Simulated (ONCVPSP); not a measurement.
# An ONCV potential for Mo, from input to tests

Aim: build the potential from the settings below, then test how well it stands in for the atom: other configurations, scattering, ghost states and the plane-wave cutoff that it needs.

The numbers are computed with ONCVPSP 4.0.1.1 (patched build) (PBE, scalar-relativistic, spin-unpolarised reference atom).

### 1 Settings

Typed settings, in words:

```json
{
  "element": "molybdenum (Mo, Z = 42)",
  "type": "optimised norm-conserving Vanderbilt (ONCV)",
  "frozen core": "[Ar] 3d10",
  "valence charge": "14",
  "reference configuration": "4s2 4p6 4d5 5s1",
  "partial waves": "4s+5s: rc 1.90 bohr, ncon 4, nbas 7, qcut 5 1/bohr, 2 projectors; 4p: rc 1.15 bohr, ncon 3, nbas 8, qcut 7.3 1/bohr, 2 projectors, debl 3.5 Ha; 4d: rc 2.15 bohr, ncon 5, nbas 10, qcut 7.5 1/bohr, 2 projectors, debl 4 Ha",
  "local potential": "polynomial inside 0.85 bohr (lpopt 5, dvloc0 0 Ha)",
  "core correction": "polynomial model core, fcfact 0.35"
}
```

An earlier all-electron run gives the scale for the radii.

All-electron outer shells of the reference configuration (PBE, scalar-relativistic, ld1.x):

```
shell  level (eV)  outermost node (bohr)  outermost maximum (bohr)
   3d     -220.98                      –                      0.32
   4s      -64.35                   0.51                      0.99
   4p      -38.49                   0.52                      1.08
   5s       -4.09                   1.34                      2.93
   4d       -3.75                   0.53                      1.38
   5p       -1.04                   1.54                      4.11
```

### 2 The generation run

File Mo.dat:

```
# ATOM AND REFERENCE CONFIGURATION
# atsym  z   nc   nv     iexc    psfile
  Mo 42.00    6    4        4      upf
#
#   n    l    f
    1    0    2.00
    2    0    2.00
    2    1    6.00
    3    0    2.00
    3    1    6.00
    3    2   10.00
    4    0    2.00
    4    1    6.00
    4    2    5.00
    5    0    1.00
#
# PSEUDOPOTENTIAL AND OPTIMIZATION
# lmax
    2
#
#   l,   rc,      ep,       ncon, nbas, qcut
    0    1.90    0.00    4    7    5.00
    1    1.15    0.00    3    8    7.30
    2    2.15    0.00    5   10    7.50
#
# LOCAL POTENTIAL
# lloc, lpopt,  rc(5),   dvloc0
    4    5    0.85    0.00
#
# VANDERBILT-KLEINMAN-BYLANDER PROJECTORs
# l, nproj, debl
    0    2    2.20
    1    2    3.50
    2    2    4.00
#
# MODEL CORE CHARGE
# icmod, fcfact, rcfact
    1    0.35    0.00
#
# LOG DERIVATIVE ANALYSIS
# epsh1, epsh2, depsh
   -4.00    5.00    0.02
#
# OUTPUT GRID
# rlmax, drl
    6.00    0.01
#
# TEST CONFIGURATIONS
# ncnf
    4
# nvcnf
#   n    l    f
    4
    4    0    2.00
    4    1    6.00
    4    2    5.00
    5    0    0.00
#
    4
    4    0    2.00
    4    1    6.00
    4    2    4.00
    5    0    0.00
#
    4
    4    0    2.00
    4    1    6.00
    4    2    3.00
    5    0    0.00
#
    5
    4    0    2.00
    4    1    6.00
    4    2    4.00
    5    0    1.00
    5    1    1.00
#
```

The run is started by

```bash
$ oncvpsp.x < Mo.dat > Mo.out
```

Output in Mo.out (without the consistency checks and plot data):

```text
ONCVPSP  (Optimized Norm-Conservinng Vanderbilt PSeudopotential)
scalar-relativistic version 4.0.1.1, modified

#   n    l    f        energy (Ha)
    1    0    2.00    -7.2847040E+02
    2    0    2.00    -1.0288456E+02
    2    1    6.00    -9.1975058E+01
    3    0    2.00    -1.7512271E+01
    3    1    6.00    -1.3936975E+01
    3    2   10.00    -8.1208295E+00
    4    0    2.00    -2.3647141E+00
    4    1    6.00    -1.4143201E+00
    4    2    5.00    -1.3792070E-01
    5    0    1.00    -1.5018184E-01

Reference configufation results
  iterations    29
  all-electron total energy (Ha)   -4.04861934D+03

Begin loop to  construct optimized pseudo wave functions
and semi-local pseudopoentials for all angular momenta

Calculating optimized projector #   1

 for l=   0

    Fraction of norm inside rc  0.964709
    Optimizing pswf for qcut=   5.00 a_B^-1,  ecut=  12.48 Ha
    Residual kinetic energy error=  2.13D-04 Ha

    Energy error per electron        Cutoff
         Ha          eV             Ha
         0.01000     0.27211        4.29
         0.00100     0.02721        9.72
         0.00010     0.00272       19.96
         0.00001     0.00027       35.70

Calculating optimized projector #   2

 for l=   0

    Fraction of norm inside rc  0.063935
    Optimizing pswf for qcut=   5.00 a_B^-1,  ecut=  12.48 Ha
    Residual kinetic energy error=  2.46D-04 Ha

    Energy error per electron        Cutoff
         Ha          eV             Ha
         0.01000     0.27211        3.54
         0.00100     0.02721        9.38
         0.00010     0.00272       18.47
         0.00001     0.00027       42.27

   Wellstate for l =  1  n =  6
     eigenvalue =   2.0857
     asymptotic potential =   2.5857
     half-point radius =  3.2424

Calculating optimized projector #   1

 for l=   1

    Fraction of norm inside rc  0.461226
    Optimizing pswf for qcut=   7.31 a_B^-1,  ecut=  26.73 Ha
    Residual kinetic energy error=  1.17D-03 Ha

    Energy error per electron        Cutoff
         Ha          eV             Ha
         0.01000     0.27211       18.55
         0.00100     0.02721       27.63
         0.00010     0.00272      154.61
         0.00001     0.00027      269.13

Calculating optimized projector #   2

 for l=   1

    Fraction of norm inside rc  0.058762
    Optimizing pswf for qcut=   7.31 a_B^-1,  ecut=  26.73 Ha
    Residual kinetic energy error=  7.17D-04 Ha

    Energy error per electron        Cutoff
         Ha          eV             Ha
         0.01000     0.27211       10.12
         0.00100     0.02721       25.59
         0.00010     0.00272       54.78
         0.00001     0.00027      220.56

   Wellstate for l =  2  n =  7
     eigenvalue =   3.8621
     asymptotic potential =   4.3621
     half-point radius =  3.8746

Calculating optimized projector #   1

 for l=   2

    Fraction of norm inside rc  0.656353
    Optimizing pswf for qcut=   7.49 a_B^-1,  ecut=  28.07 Ha
    Residual kinetic energy error=  2.07D-07 Ha

    Energy error per electron        Cutoff
         Ha          eV             Ha
         0.01000     0.27211       13.46
         0.00100     0.02721       17.90
         0.00010     0.00272       21.44
         0.00001     0.00027       24.24

Calculating optimized projector #   2

 for l=   2

    Fraction of norm inside rc  0.170242
    Optimizing pswf for qcut=   7.49 a_B^-1,  ecut=  28.07 Ha
    Residual kinetic energy error=  1.09D-05 Ha

    Energy error per electron        Cutoff
         Ha          eV             Ha
         0.01000     0.27211       17.18
         0.00100     0.02721       21.42
         0.00010     0.00272       24.78
         0.00001     0.00027       28.83

Construct Vanderbilt / Kleinmman-Bylander projectors

B matrix Hermiticity error, ll=   0
   1   2    1.8432E-04

  Orthonormal projector coefficients  1.5006E+01  1.6910E+00

B matrix Hermiticity error, ll=   1
   1   2   -4.1731E-04

  Orthonormal projector coefficients  1.3674E+01  1.8109E+00

B matrix Hermiticity error, ll=   2
   1   2    1.9128E-04

  Orthonormal projector coefficients  1.9625E+01  2.4212E+00

Model core correction analysis
  based on d2Exc/dn_idn_j

d2excae - all-electron derivatives

   -3.421231D-02   -3.014999D-02   -1.463526D-02   -1.508143D-03
   -3.017515D-02   -2.822597D-02   -1.574532D-02   -1.386546D-03
   -1.486448D-02   -1.610125D-02   -1.275856D-02   -1.345588D-03
   -1.775752D-03   -1.888342D-03   -2.136109D-03   -6.006286D-04

d2excps - pseudofunction derivatives with no core correction

   -4.808988D-02   -3.185882D-02   -1.452465D-02   -2.717522D-03
   -3.188410D-02   -3.089422D-02   -1.674591D-02   -1.540845D-03
   -1.475355D-02   -1.710195D-02   -1.318576D-02   -1.363879D-03
   -2.986812D-03   -2.042868D-03   -2.154723D-03   -6.857609D-04

rms 2nd derivative error    3.629238E-03

Polynomial model core charge

d2excps - pseudofunction derivatives with core correction

   -2.827929D-02   -2.665263D-02   -1.341231D-02   -1.241429D-03
   -2.667740D-02   -2.893566D-02   -1.640119D-02   -1.130065D-03
   -1.364132D-02   -1.675712D-02   -1.319076D-02   -1.264845D-03
   -1.509015D-03   -1.631944D-03   -2.055510D-03   -5.770414D-04

rms 2nd derivative error    2.007741E-03

Pseudoatom total energy  -68.460819

Diagnostic tests using Vanderbilt-Kleinman-Bylander pseudopotentials
  1 or more projectors used as specified by nproj input data

   l    rcore       rmatch      e in        delta e   norm test  slope test

   0   1.9031635   1.9609476  -2.3647141   0.0000011   1.0001144   1.0001022
   0   1.9031635   1.9609476  -0.1501818   0.0000034   0.9999477   0.9999265

   1   1.1514517   1.1864122  -1.4143201   0.0001266   1.0001277   1.0005539
   1   1.1514517   1.1864122   2.0856799   0.0002559   1.0005362   1.0005362

   2   2.1579118   2.2234307  -0.1379207   0.0000007   1.0000321   1.0000410
   2   2.1579118   2.2234307   3.8620793   0.0000335   1.0001488   1.0001488

 Testing for bound ghosts
   n   l    E NL Schr. Eq   E Basis Diag.   E Cutoff

   1   0       -2.364713       -2.364708     52.66
       0                       -0.201549     52.66  WARNING - GHOST(-)
   2   0       -0.150178       -0.108697     52.66

   2   1       -1.414193       -1.410626    227.35

   3   2       -0.137920       -0.135799    119.01

 Testing for highly-localized positive-energy ghosts
       l    <radius>/rc     E Basis Diag.   E Cutoff

       2        0.288034       34.491845    119.01  WARNING - GHOST(+)

Test configuration 0

   n   l     f        eae           eps        diff
   1   0  2.0000 -728.47039780
   2   0  2.0000 -102.88456092
   2   1  6.0000  -91.97505839
   3   0  2.0000  -17.51227143
   3   1  6.0000  -13.93697492
   3   2 10.0000   -8.12082945
   4   0  2.0000   -2.36471407   -2.36471297    1.10D-06
   4   1  6.0000   -1.41432009   -1.41419347    1.27D-04
   4   2  5.0000   -0.13792070   -0.13792004    6.55D-07
   5   0  1.0000   -0.15018184   -0.15017845    3.39D-06

    Total energies and differences
      AE_ref= -4.04861934D+03  AE_tst= -4.04861934D+03  dif=  0.00D+00
      PS_ref= -6.84608189D+01  PS_tst= -6.84608189D+01  dif= -2.84D-14
      PSP excitation error=  2.84D-14

Test configuration 1

   n   l     f        eae           eps        diff
   1   0  2.0000 -728.71926635
   2   0  2.0000 -103.12951684
   2   1  6.0000  -92.22026278
   3   0  2.0000  -17.75824307
   3   1  6.0000  -14.18292710
   3   2 10.0000   -8.36647840
   4   0  2.0000   -2.61340332   -2.61484823   -1.44D-03
   4   1  6.0000   -1.66434364   -1.66459377   -2.50D-04
   4   2  5.0000   -0.38270971   -0.38266541    4.43D-05

    Total energies and differences
      AE_ref= -4.04861934D+03  AE_tst= -4.04836612D+03  dif=  2.53D-01
      PS_ref= -6.84608189D+01  PS_tst= -6.82075140D+01  dif=  2.53D-01
      PSP excitation error= -8.85D-05

Test configuration 2

   n   l     f        eae           eps        diff
   1   0  2.0000 -729.15509199
   2   0  2.0000 -103.56975447
   2   1  6.0000  -92.66017218
   3   0  2.0000  -18.19629598
   3   1  6.0000  -14.62097519
   3   2 10.0000   -8.80496008
   4   0  2.0000   -3.04115194   -3.04208852   -9.37D-04
   4   1  6.0000   -2.08554804   -2.08551192    3.61D-05
   4   2  4.0000   -0.76537044   -0.76525945    1.11D-04

    Total energies and differences
      AE_ref= -4.04861934D+03  AE_tst= -4.04779792D+03  dif=  8.21D-01
      PS_ref= -6.84608189D+01  PS_tst= -6.76393767D+01  dif=  8.21D-01
      PSP excitation error= -2.38D-05

Test configuration 3

   n   l     f        eae           eps        diff
   1   0  2.0000 -729.67518224
   2   0  2.0000 -104.09668637
   2   1  6.0000  -93.18668284
   3   0  2.0000  -18.71737570
   3   1  6.0000  -15.14202315
   3   2 10.0000   -9.32684735
   4   0  2.0000   -3.53901479   -3.53949949   -4.85D-04
   4   1  6.0000   -2.57322110   -2.57237952    8.42D-04
   4   2  3.0000   -1.20928239   -1.20866848    6.14D-04

    Total energies and differences
      AE_ref= -4.04861934D+03  AE_tst= -4.04681509D+03  dif=  1.80D+00
      PS_ref= -6.84608189D+01  PS_tst= -6.66568273D+01  dif=  1.80D+00
      PSP excitation error=  2.54D-04

Test configuration 4

   n   l     f        eae           eps        diff
   1   0  2.0000 -728.62452253
   2   0  2.0000 -103.04495759
   2   1  6.0000  -92.13494435
   3   0  2.0000  -17.67126447
   3   1  6.0000  -14.09597549
   3   2 10.0000   -8.28031590
   4   0  2.0000   -2.51670790   -2.51581845    8.89D-04
   4   1  6.0000   -1.56100394   -1.56061245    3.91D-04
   4   2  4.0000   -0.25429278   -0.25431253   -1.97D-05
   5   0  1.0000   -0.21053717   -0.21046805    6.91D-05
   5   1  1.0000   -0.07684985   -0.07686264   -1.28D-05

    Total energies and differences
      AE_ref= -4.04861934D+03  AE_tst= -4.04848191D+03  dif=  1.37D-01
      PS_ref= -6.84608189D+01  PS_tst= -6.83234302D+01  dif=  1.37D-01
      PSP excitation error=  4.44D-05
```

Run time: 6.6 s. Hardware: 1 thread of Neoverse-N1, shared host.

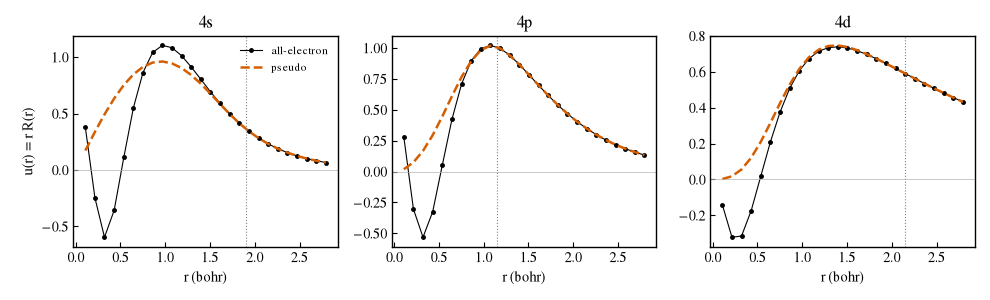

Bound waves of the atom and their pseudo partners (4s, 4p, 4d), with the matching radii dotted. The curves join 26 sampled radii, too few to resolve the innermost nodes.

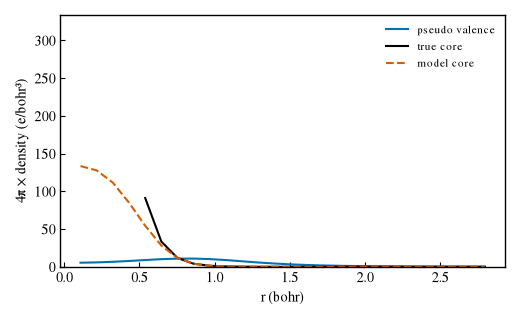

Valence density, true core and model core. The true core is left out near the nucleus, where the program caps it.

### 3 The configuration tests of the same run

The tests as a table, with energies relative to 4s2 4p6 4d5 5s1.

| valence configuration | charge | ΔE all-electron (eV) | error AE − PS (meV) |
| --- | --- | --- | --- |
| 4s2 4p6 4d5 5s0 | +1 | 6.890 | -2.4 |
| 4s2 4p6 4d4 5s0 | +2 | 22.352 | -0.6 |
| 4s2 4p6 4d3 5s0 | +3 | 49.096 | +6.9 |
| 4s2 4p6 4d4 5s1 5p1 | 0 | 3.740 | +1.2 |

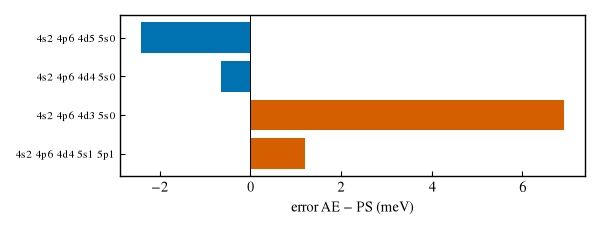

Error of the potential in each test configuration.

### 4 Does it scatter like the atom?

Taken from the files of the generation run. The phase is arctan(r·R′/R) of the radial function R, unwrapped, with energies in Ha. A pole is an energy at which the radial function vanishes at the test radius. The pseudo phase is shifted by a multiple of π to meet the all-electron one at the reference energy. Levels narrower than the energy grid can be missing from the poles. The last column is the largest difference on the grid between −0.5 and +0.5 Ha.

| channel | radius (bohr) | reference (Ha) | poles AE | poles PS | window around the reference with phases within 0.05 rad (Ha) | largest difference near zero (rad) |
| --- | --- | --- | --- | --- | --- | --- |
| s | 1.93 | -0.15 | -2.12, 4.52 | -2.12, -0.20, 4.61 | above -0.2 | 3.141 |
| p | 1.17 | -1.41 | 3.75 | 3.74 | the whole range | 0.000 |
| d | 2.18 | -0.14 | 0.42, 4.97 | 0.42, 4.97 | the whole range | 0.000 |

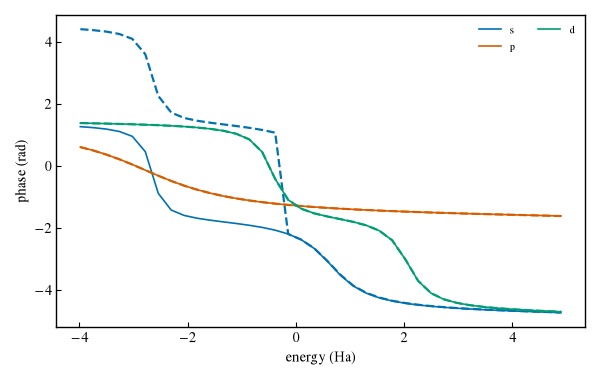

Phases by channel: all-electron solid, pseudo dashed.

### 5 Plane-wave cutoff and ghosts

From the same output: the cutoffs (Ha) at which the residual kinetic energy of the hardest occupied pseudo-wave falls to 1 and 0.1 mHa per electron are 28 Ha and 155 Ha.

The program's own ghost test: GHOST(-) flagged for s at -5.5 eV; GHOST(+) flagged for d at 938.6 eV.

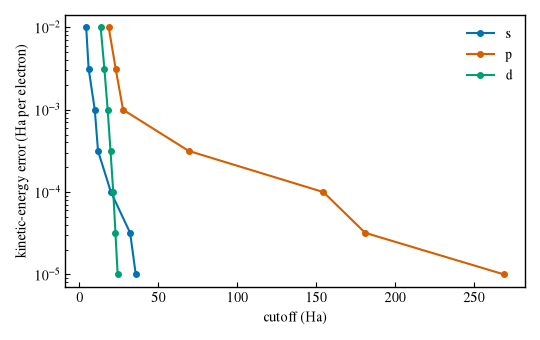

Convergence profile of the first projector's wave in each channel.

### 6 Outcome

```
                                                quantity                          value
  cutoffs for 1 and 0.1 mHa per electron, occupied waves               28 Ha and 155 Ha
                                            bound ghosts                  s at -5.48 eV
                                          GHOST(+) flags                    d at 939 eV
                            largest test error (AE − PS)  +6.9 meV, for 4s2 4p6 4d3 5s0
largest phase difference near zero energy, channels read                      3.141 rad
 rms error of d²Exc/dn², without and with the model core              3.63 and 2.01 mHa
```

What this shows: It has a bound ghost (s), a state that the atom doesn't have, and that rules the file out. The worst unpolarised test, 4s2 4p6 4d3 5s0, is off by 6.9 meV on 49.1 eV; by total energies transferability rates as good. Atomic tests can pass in spite of a ghost, since they solve only for the levels asked. The potential is of middling hardness: the looser tolerance needs 28 Ha. The tighter tolerance needs 155 Ha, and converged work needs a cutoff nearer that. At the looser tolerance the 4p wave is the slowest; 4d needs 18 Ha. Near zero energy the largest phase difference among the channels read is 3.14 rad, in the s channel. A step near π is an extra or missing state, not a misfit of shape. The pseudo curves have a pole with no partner nearby in the atom's: s at -0.20 Ha. The program also flags highly localised states, GHOST(+) (d).
